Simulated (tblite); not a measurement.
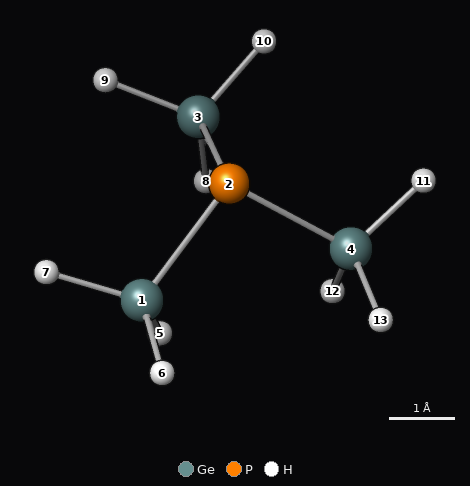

Fig. 1: The structure as given in the input (ball-and-stick view, seen at a tilt; atoms are numbered from 1 in the order of the input). Sticks mark near contacts. Bond lengths as drawn: Ge–H 1.55 to 1.56 Å and Ge–P 2.28 to 2.30 Å.

## Run report: Ge$_{3}$PH$_{9}$, geometry relaxation (part 1 of 2)

The run: geometry relaxation of Ge$_{3}$PH$_{9}$ ((GeH3)3P), SMILES [GeH3][P]([GeH3])[GeH3]. Method and program: GFN2-xTB geometry optimisation, gas phase (tblite 0.8.0).

Input
```
{"job": {"kind": "relax", "xc": "GFN2-xTB", "basis": "xTB"}, "charge": 0, "multiplicity": 1}
Ge     1.817600    -0.672900    -0.112700
P      0.068800     0.227100    -1.310400
Ge    -0.301000     1.892300     0.210600
Ge    -1.484700    -1.170000    -0.395400
H      1.409100    -0.807800     1.387500
H      2.148500    -2.070600    -0.683200
H      3.044000     0.262900    -0.234000
H     -0.334200     1.318300     1.647800
H      0.827600     2.945400     0.105200
H     -1.677700     2.562800    -0.100100
H     -2.906400    -0.658500    -0.728700
H     -1.313800    -1.228400     1.154500
H     -1.302200    -2.600300    -0.958800
```

The first line tells a small driver script what to run in tblite; the rest is the geometry in Å.

Run on 1 CPU thread, shared host.

Launched with:
```bash
OMP_NUM_THREADS=1 python <driver script> task.json out
```

The program's output
```
step      E/eV     max force
  0    -350.54137    0.692
  1    -350.58637    0.573
  2    -350.68158    0.625
  3    -350.69447    0.439
  4    -350.71681    0.264
  5    -350.71963    0.258
  6    -350.72499    0.148
  7    -350.72767    0.099
  8    -350.72931    0.074
  9    -350.73007    0.117
 10    -350.73108    0.146
 11    -350.73276    0.161
 12    -350.73540    0.152
 13    -350.73831    0.151
 14    -350.74026    0.091
 15    -350.74111    0.057
 16    -350.74173    0.074
 17    -350.74280    0.126
 18    -350.74446    0.162
 19    -350.74627    0.131
 20    -350.74733    0.053
 21    -350.74774    0.039
 22    -350.74802    0.041
 23    -350.74850    0.065
 24    -350.74917    0.070
 25    -350.74984    0.062
 26    -350.75029    0.062
 27    -350.75056    0.045
 28    -350.75075    0.031
 29    -350.75084    0.017
 30    -350.75086    0.005
```

Trajectory as extended XYZ (Å, eV, eV/Å), 31 frames, from step=0 to step=30
```
13
Properties=species:S:1:pos:R:3:forces:R:3 step=0 energy=-350.54137
Ge    1.8176   -0.6729   -0.1127    0.0010  -0.0280   0.1380
P     0.0688    0.2271   -1.3104    0.2070   0.0350  -0.3480
Ge   -0.3010    1.8923    0.2106   -0.2100   0.2860   0.1320
Ge   -1.4847   -1.1700   -0.3954   -0.2330  -0.2520   0.2650
H     1.4091   -0.8078    1.3875    0.3820  -0.0480  -0.4920
H     2.1485   -2.0706   -0.6832    0.0040   0.4560   0.2800
H     3.0440    0.2629   -0.2340   -0.3480  -0.4170   0.1170
H    -0.3342    1.3183    1.6478   -0.0260   0.3790  -0.3200
H     0.8276    2.9454    0.1052   -0.4430  -0.2910   0.1200
H    -1.6777    2.5628   -0.1001    0.6210  -0.2010   0.2310
H    -2.9064   -0.6585   -0.7287    0.4450  -0.2670   0.1700
H    -1.3138   -1.2284    1.1545   -0.2470  -0.1160  -0.5310
H    -1.3022   -2.6003   -0.9588   -0.1540   0.4650   0.2370
13
Properties=species:S:1:pos:R:3:forces:R:3 step=1 energy=-350.58637
Ge    1.8176   -0.6733   -0.1107   -0.0420   0.0040   0.0660
P     0.0718    0.2276   -1.3154    0.1200   0.0170  -0.2050
Ge   -0.3040    1.8964    0.2124   -0.1270   0.1410   0.0420
Ge   -1.4880   -1.1736   -0.3916   -0.0990  -0.1250   0.1510
H     1.4145   -0.8084    1.3804    0.3520  -0.0520  -0.4120
H     2.1486   -2.0641   -0.6792    0.0150   0.3950   0.2560
H     3.0390    0.2569   -0.2323   -0.2940  -0.3740   0.1140
H    -0.3346    1.3238    1.6432   -0.0300   0.3560  -0.2710
H     0.8213    2.9413    0.1069   -0.3920  -0.2340   0.1180
H    -1.6688    2.5600   -0.0968    0.5130  -0.1460   0.2090
H    -2.9001   -0.6623   -0.7263    0.3670  -0.2430   0.1570
H    -1.3173   -1.2301    1.1469   -0.2350  -0.1190  -0.4370
H    -1.3044   -2.5937   -0.9554   -0.1480   0.3810   0.2120
13
Properties=species:S:1:pos:R:3:forces:R:3 step=2 energy=-350.68158
Ge    1.8144   -0.6731   -0.1047   -0.2340   0.1410  -0.2680
P     0.0824    0.2291   -1.3334   -0.1640  -0.0300   0.2420
Ge   -0.3151    1.9091    0.2166    0.2910  -0.4840  -0.2510
Ge   -1.4972   -1.1848   -0.3783    0.3920   0.3650  -0.3220
H     1.4439   -0.8127    1.3457    0.1720  -0.0760   0.0670
H     2.1498   -2.0309   -0.6577    0.0750   0.0360   0.0970
H     3.0143    0.2256   -0.2229    0.0230  -0.1060   0.0740
H    -0.3371    1.3535    1.6205   -0.0420   0.2040   0.0130
H     0.7884    2.9214    0.1167   -0.0750   0.0710   0.0830
H    -1.6255    2.5474   -0.0794   -0.1430   0.1630   0.0510
H    -2.8691   -0.6826   -0.7132   -0.0580  -0.0830   0.0590
H    -1.3369   -1.2400    1.1100   -0.1500  -0.1230   0.1150
H    -1.3167   -2.5615   -0.9376   -0.0880  -0.0780   0.0410
13
Properties=species:S:1:pos:R:3:forces:R:3 step=3 energy=-350.69447
Ge    1.8117   -0.6715   -0.1080   -0.1810   0.1010  -0.1810
P     0.0804    0.2287   -1.3306   -0.1130  -0.0130   0.1100
Ge   -0.3115    1.9033    0.2136    0.1680  -0.3340  -0.1940
Ge   -1.4925   -1.1804   -0.3822    0.2840   0.2590  -0.2120
H     1.4458   -0.8136    1.3469    0.1730  -0.0690   0.0250
H     2.1507   -2.0307   -0.6568    0.0660   0.0430   0.0890
H     3.0148    0.2246   -0.2221    0.0120  -0.1020   0.0650
H    -0.3375    1.3557    1.6208   -0.0370   0.1910   0.0120
H     0.7878    2.9225    0.1176   -0.0760   0.0520   0.0730
H    -1.6277    2.5495   -0.0789   -0.0450   0.1050   0.0620
H    -2.8701   -0.6835   -0.7126   -0.0250  -0.0820   0.0560
H    -1.3385   -1.2414    1.1117   -0.1460  -0.1130   0.0490
H    -1.3177   -2.5627   -0.9373   -0.0800  -0.0390   0.0440
13
Properties=species:S:1:pos:R:3:forces:R:3 step=4 energy=-350.71681
Ge    1.8001   -0.6653   -0.1181   -0.0290  -0.0030   0.0240
P     0.0760    0.2283   -1.3273    0.0150   0.0410  -0.2600
Ge   -0.3026    1.8852    0.2031   -0.0870   0.0340  -0.0220
Ge   -1.4773   -1.1670   -0.3927   -0.0080  -0.0190   0.0470
H     1.4616   -0.8185    1.3421    0.1190  -0.0490   0.0230
H     2.1549   -2.0219   -0.6474    0.0510  -0.0340   0.0160
H     3.0108    0.2126   -0.2164    0.0570  -0.0130   0.0210
H    -0.3402    1.3727    1.6171   -0.0210   0.1020   0.0750
H     0.7771    2.9218    0.1238    0.0000   0.0560   0.0250
H    -1.6230    2.5539   -0.0721    0.0620   0.0120   0.0410
H    -2.8658   -0.6921   -0.7068   -0.0240  -0.0310   0.0150
H    -1.3509   -1.2500    1.1082   -0.1020  -0.0730  -0.0110
H    -1.3248   -2.5591   -0.9314   -0.0340  -0.0240   0.0050
13
Properties=species:S:1:pos:R:3:forces:R:3 step=5 energy=-350.71963
Ge    1.7976   -0.6642   -0.1193   -0.0070  -0.0080   0.0220
P     0.0758    0.2288   -1.3311    0.0170   0.0400  -0.2540
Ge   -0.3027    1.8830    0.2012   -0.0730   0.0520  -0.0060
Ge   -1.4752   -1.1654   -0.3933   -0.0280  -0.0350   0.0450
H     1.4671   -0.8202    1.3404    0.0970  -0.0450   0.0460
H     2.1563   -2.0196   -0.6448    0.0490  -0.0550  -0.0010
H     3.0100    0.2092   -0.2148    0.0700   0.0070   0.0120
H    -0.3411    1.3782    1.6167   -0.0190   0.0810   0.0840
H     0.7740    2.9218    0.1256    0.0160   0.0610   0.0160
H    -1.6199    2.5544   -0.0697    0.0280   0.0220   0.0260
H    -2.8643   -0.6948   -0.7051   -0.0400  -0.0170   0.0050
H    -1.3552   -1.2528    1.1061   -0.0860  -0.0650   0.0110
H    -1.3269   -2.5577   -0.9296   -0.0240  -0.0390  -0.0070
13
Properties=species:S:1:pos:R:3:forces:R:3 step=6 energy=-350.72499
Ge    1.7925   -0.6624   -0.1215    0.0440  -0.0140  -0.0040
P     0.0758    0.2310   -1.3452    0.0100   0.0230  -0.1460
Ge   -0.3041    1.8798    0.1971    0.0050   0.0590   0.0230
Ge   -1.4716   -1.1630   -0.3939   -0.0520  -0.0490   0.0040
H     1.4802   -0.8248    1.3390    0.0500  -0.0330   0.0740
H     2.1607   -2.0173   -0.6399    0.0380  -0.0710  -0.0230
H     3.0109    0.2031   -0.2114    0.0700   0.0280  -0.0030
H    -0.3433    1.3909    1.6186   -0.0150   0.0460   0.0670
H     0.7689    2.9237    0.1295    0.0250   0.0530   0.0000
H    -1.6138    2.5564   -0.0646   -0.0570   0.0520  -0.0070
H    -2.8630   -0.7003   -0.7019   -0.0590   0.0040  -0.0110
H    -1.3658   -1.2602    1.1030   -0.0520  -0.0440   0.0480
H    -1.3317   -2.5565   -0.9267   -0.0090  -0.0540  -0.0230
13
Properties=species:S:1:pos:R:3:forces:R:3 step=7 energy=-350.72767
Ge    1.7908   -0.6617   -0.1226    0.0700  -0.0180  -0.0170
P     0.0757    0.2328   -1.3560    0.0040   0.0040  -0.0320
Ge   -0.3050    1.8791    0.1953    0.0440   0.0570   0.0350
Ge   -1.4705   -1.1624   -0.3942   -0.0590  -0.0500  -0.0200
H     1.4876   -0.8279    1.3408    0.0330  -0.0230   0.0530
H     2.1639   -2.0186   -0.6385    0.0270  -0.0500  -0.0210
H     3.0137    0.2015   -0.2098    0.0470   0.0190  -0.0070
H    -0.3447    1.3979    1.6219   -0.0110   0.0360   0.0290
H     0.7678    2.9266    0.1313    0.0110   0.0340  -0.0060
H    -1.6128    2.5589   -0.0624   -0.0780   0.0590  -0.0170
H    -2.8645   -0.7025   -0.7007   -0.0480   0.0050  -0.0140
H    -1.3721   -1.2649    1.1034   -0.0350  -0.0320   0.0410
H    -1.3341   -2.5580   -0.9261   -0.0060  -0.0410  -0.0220
13
Properties=species:S:1:pos:R:3:forces:R:3 step=8 energy=-350.72931
Ge    1.7915   -0.6619   -0.1234    0.0700  -0.0190  -0.0170
P     0.0756    0.2340   -1.3636    0.0000  -0.0140   0.0720
Ge   -0.3051    1.8803    0.1949    0.0410   0.0480   0.0280
Ge   -1.4713   -1.1633   -0.3946   -0.0510  -0.0390  -0.0270
H     1.4920   -0.8302    1.3440    0.0320  -0.0150   0.0080
H     2.1663   -2.0216   -0.6388    0.0190  -0.0170  -0.0110
H     3.0173    0.2019   -0.2094    0.0210   0.0000  -0.0080
H    -0.3458    1.4020    1.6254   -0.0080   0.0390  -0.0090
H     0.7685    2.9297    0.1319   -0.0050   0.0190  -0.0070
H    -1.6146    2.5617   -0.0619   -0.0540   0.0470  -0.0140
H    -2.8674   -0.7031   -0.7008   -0.0270  -0.0040  -0.0110
H    -1.3762   -1.2682    1.1054   -0.0290  -0.0240   0.0090
H    -1.3353   -2.5608   -0.9268   -0.0090  -0.0210  -0.0150
13
Properties=species:S:1:pos:R:3:forces:R:3 step=9 energy=-350.73007
Ge    1.7934   -0.6625   -0.1237    0.0530  -0.0180  -0.0090
P     0.0756    0.2342   -1.3652   -0.0020  -0.0200   0.1150
Ge   -0.3045    1.8820    0.1955    0.0140   0.0390   0.0140
Ge   -1.4729   -1.1646   -0.3951   -0.0370  -0.0270  -0.0190
H     1.4936   -0.8312    1.3458    0.0370  -0.0110  -0.0200
H     2.1676   -2.0237   -0.6396    0.0180  -0.0010  -0.0050
H     3.0195    0.2027   -0.2096    0.0120  -0.0100  -0.0070
H    -0.3462    1.4037    1.6269   -0.0070   0.0430  -0.0210
H     0.7693    2.9316    0.1317   -0.0080   0.0170  -0.0050
H    -1.6168    2.5637   -0.0623   -0.0210   0.0330  -0.0060
H    -2.8694   -0.7030   -0.7013   -0.0170  -0.0110  -0.0090
H    -1.3779   -1.2696    1.1067   -0.0300  -0.0220  -0.0160
H    -1.3356   -2.5627   -0.9277   -0.0130  -0.0110  -0.0110
13
Properties=species:S:1:pos:R:3:forces:R:3 step=10 energy=-350.73108
Ge    1.7968   -0.6637   -0.1243    0.0240  -0.0160   0.0070
P     0.0756    0.2340   -1.3645   -0.0030  -0.0240   0.1440
Ge   -0.3037    1.8850    0.1965   -0.0310   0.0270  -0.0070
Ge   -1.4756   -1.1668   -0.3960   -0.0160  -0.0090   0.0000
H     1.4966   -0.8327    1.3474    0.0450  -0.0090  -0.0480
H     2.1695   -2.0261   -0.6405    0.0180   0.0110  -0.0010
H     3.0223    0.2033   -0.2100    0.0080  -0.0170  -0.0080
H    -0.3469    1.4068    1.6282   -0.0050   0.0450  -0.0240
H     0.7699    2.9341    0.1315   -0.0060   0.0220  -0.0050
H    -1.6196    2.5667   -0.0628    0.0240   0.0120   0.0020
H    -2.8721   -0.7033   -0.7020   -0.0090  -0.0160  -0.0090
H    -1.3806   -1.2719    1.1078   -0.0320  -0.0220  -0.0420
H    -1.3364   -2.5651   -0.9290   -0.0170  -0.0040  -0.0090
13
Properties=species:S:1:pos:R:3:forces:R:3 step=11 energy=-350.73276
Ge    1.8027   -0.6658   -0.1255   -0.0160  -0.0120   0.0320
P     0.0755    0.2332   -1.3606   -0.0050  -0.0260   0.1590
Ge   -0.3029    1.8903    0.1978   -0.0900   0.0100  -0.0320
Ge   -1.4802   -1.1705   -0.3977    0.0130   0.0120   0.0290
H     1.5037   -0.8356    1.3484    0.0500  -0.0060  -0.0710
H     2.1733   -2.0291   -0.6415    0.0200   0.0190  -0.0020
H     3.0268    0.2031   -0.2105    0.0090  -0.0190  -0.0120
H    -0.3484    1.4140    1.6295   -0.0030   0.0430  -0.0160
H     0.7701    2.9386    0.1314    0.0020   0.0310  -0.0070
H    -1.6232    2.5722   -0.0632    0.0770  -0.0130   0.0090
H    -2.8764   -0.7046   -0.7031   -0.0030  -0.0200  -0.0130
H    -1.3868   -1.2767    1.1081   -0.0330  -0.0210  -0.0660
H    -1.3385   -2.5687   -0.9309   -0.0210   0.0010  -0.0100
13
Properties=species:S:1:pos:R:3:forces:R:3 step=12 energy=-350.73540
Ge    1.8120   -0.6693   -0.1271   -0.0620  -0.0040   0.0630
P     0.0754    0.2314   -1.3513   -0.0080  -0.0230   0.1470
Ge   -0.3029    1.8990    0.1991   -0.1430  -0.0090  -0.0510
Ge   -1.4875   -1.1763   -0.4002    0.0440   0.0350   0.0640
H     1.5182   -0.8413    1.3481    0.0480  -0.0050  -0.0750
H     2.1805   -2.0331   -0.6426    0.0200   0.0220  -0.0120
H     3.0341    0.2013   -0.2112    0.0140  -0.0160  -0.0230
H    -0.3512    1.4289    1.6310   -0.0010   0.0340   0.0070
H     0.7692    2.9467    0.1314    0.0130   0.0380  -0.0140
H    -1.6269    2.5814   -0.0630    0.1250  -0.0380   0.0090
H    -2.8830   -0.7081   -0.7048    0.0020  -0.0210  -0.0220
H    -1.3991   -1.2861    1.1066   -0.0300  -0.0200  -0.0760
H    -1.3431   -2.5741   -0.9338   -0.0220   0.0070  -0.0160
13
Properties=species:S:1:pos:R:3:forces:R:3 step=13 energy=-350.73831
Ge    1.8219   -0.6734   -0.1285   -0.0810   0.0040   0.0770
P     0.0751    0.2288   -1.3377   -0.0110  -0.0140   0.0980
Ge   -0.3048    1.9091    0.1997   -0.1420  -0.0210  -0.0460
Ge   -1.4953   -1.1826   -0.4023    0.0580   0.0430   0.0800
H     1.5380   -0.8486    1.3458    0.0350  -0.0070  -0.0410
H     2.1899   -2.0366   -0.6434    0.0170   0.0200  -0.0270
H     3.0428    0.1977   -0.2121    0.0150  -0.0080  -0.0360
H    -0.3548    1.4489    1.6324    0.0000   0.0180   0.0380
H     0.7672    2.9567    0.1316    0.0150   0.0330  -0.0270
H    -1.6287    2.5922   -0.0622    0.1300  -0.0460  -0.0050
H    -2.8904   -0.7134   -0.7068    0.0070  -0.0170  -0.0350
H    -1.4156   -1.2985    1.1028   -0.0230  -0.0200  -0.0520
H    -1.3497   -2.5799   -0.9371   -0.0190   0.0150  -0.0240
13
Properties=species:S:1:pos:R:3:forces:R:3 step=14 energy=-350.74026
Ge    1.8274   -0.6760   -0.1284   -0.0590   0.0080   0.0610
P     0.0747    0.2266   -1.3263   -0.0120  -0.0040   0.0370
Ge   -0.3081    1.9157    0.1992   -0.0750  -0.0210  -0.0120
Ge   -1.4997   -1.1862   -0.4028    0.0430   0.0300   0.0620
H     1.5536   -0.8541    1.3430    0.0160  -0.0120   0.0170
H     2.1971   -2.0380   -0.6439    0.0100   0.0180  -0.0390
H     3.0487    0.1941   -0.2132    0.0080  -0.0030  -0.0450
H    -0.3576    1.4644    1.6337   -0.0020   0.0070   0.0540
H     0.7652    2.9640    0.1315    0.0020   0.0120  -0.0360
H    -1.6272    2.5992   -0.0614    0.0820  -0.0300  -0.0250
H    -2.8949   -0.7181   -0.7086    0.0140  -0.0100  -0.0420
H    -1.4284   -1.3082    1.0988   -0.0140  -0.0200  -0.0020
H    -1.3551   -2.5831   -0.9395   -0.0130   0.0240  -0.0290
13
Properties=species:S:1:pos:R:3:forces:R:3 step=15 energy=-350.74111
Ge    1.8278   -0.6767   -0.1272   -0.0230   0.0070   0.0340
P     0.0743    0.2258   -1.3213   -0.0100   0.0020   0.0020
Ge   -0.3106    1.9172    0.1987   -0.0020  -0.0170   0.0220
Ge   -1.5001   -1.1866   -0.4018    0.0170   0.0110   0.0330
H     1.5595   -0.8563    1.3421    0.0060  -0.0150   0.0550
H     2.1997   -2.0376   -0.6446    0.0020   0.0210  -0.0400
H     3.0505    0.1925   -0.2144   -0.0040  -0.0040  -0.0450
H    -0.3586    1.4702    1.6349   -0.0040   0.0060   0.0500
H     0.7641    2.9665    0.1308   -0.0130  -0.0080  -0.0390
H    -1.6246    2.6009   -0.0615    0.0280  -0.0080  -0.0390
H    -2.8958   -0.7201   -0.7099    0.0220  -0.0060  -0.0410
H    -1.4333   -1.3120    1.0971   -0.0100  -0.0210   0.0350
H    -1.3573   -2.5833   -0.9407   -0.0070   0.0310  -0.0270
13
Properties=species:S:1:pos:R:3:forces:R:3 step=16 energy=-350.74173
Ge    1.8271   -0.6767   -0.1257    0.0060   0.0030   0.0120
P     0.0738    0.2254   -1.3188   -0.0060   0.0060  -0.0140
Ge   -0.3121    1.9172    0.1988    0.0480  -0.0130   0.0460
Ge   -1.4996   -1.1863   -0.4003   -0.0060  -0.0040   0.0090
H     1.5620   -0.8575    1.3427    0.0020  -0.0170   0.0720
H     2.2008   -2.0368   -0.6459   -0.0050   0.0270  -0.0350
H     3.0511    0.1917   -0.2160   -0.0160  -0.0070  -0.0410
H    -0.3590    1.4726    1.6366   -0.0050   0.0080   0.0390
H     0.7634    2.9673    0.1296   -0.0240  -0.0220  -0.0380
H    -1.6225    2.6012   -0.0624   -0.0120   0.0080  -0.0450
H    -2.8956   -0.7211   -0.7114    0.0270  -0.0030  -0.0360
H    -1.4354   -1.3139    1.0970   -0.0090  -0.0210   0.0550
H    -1.3584   -2.5826   -0.9418   -0.0030   0.0350  -0.0230
```

Cost: the GFN2-xTB geometry optimisation behind this (13 atoms in its input) needed 0.22 s of wall time on one thread of Intel Xeon Platinum 8488C, with a peak memory of 0.18 GiB. The machine was shared, so the time is rough.
